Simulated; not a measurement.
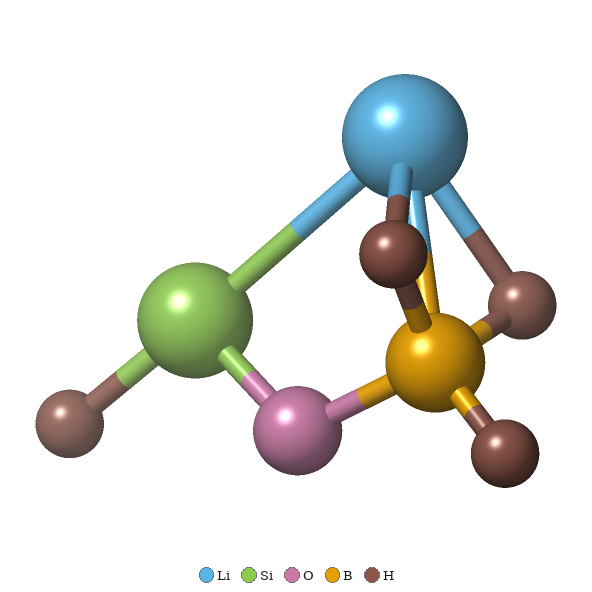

Computed geometry: PBE0-D4/def2-TZVP optimisation. No frequency run is at hand to confirm it as a minimum. Level of theory: RKS PBE0-D4/def2-TZVP.

Predict the main results.

The species is BH4LiOSi.
- dipole moment: 5.37 D
- dispersion correction: −11.4 kJ/mol

The PBE0-D4/def2-TZVP run behind this (8 atoms in its input) took 17 s on 2 threads of Arm Neoverse V2. The host was shared with other jobs. The program was a development build.
